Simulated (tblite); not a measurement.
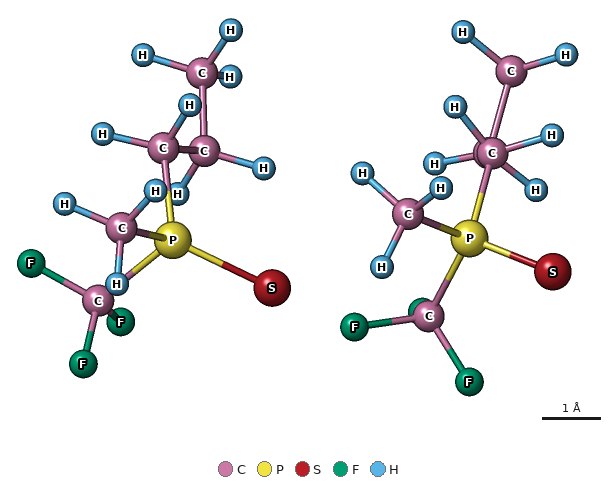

Two geometries of C$_{5}$H$_{10}$F$_{3}$PS, drawn at one scale. One is the start of a relaxation, the other its converged end. The picture is a ball-and-stick view, seen from a free direction.

Method: tblite 0.8.0, GFN2-xTB geometry optimisation, gas phase. 

### Which of the two is the end point?

The left one is the relaxed one. The energy falls by 238.9 kJ/mol in 159 geometry steps. The atom that moves furthest after the best rigid fit is an F atom (1.45 Å). Largest moves by element: F 1.45 Å, H 1.14 Å, S 0.87 Å, C 0.49 Å, P 0.20 Å. Among the contacts that change: P–S 1.742 → 1.928 Å, C–P 1.764 → 1.908 Å, C–P 1.768 → 1.844 Å, C–C 1.466 → 1.528 Å. Among the angles between lasting bonds that change: C–P–C 119.9° → 101.0°, C–P–S 103.3° → 117.4°, C–P–C 108.8° → 98.1°. Groups turn about C–P by about 60°, C–P by about 60°.
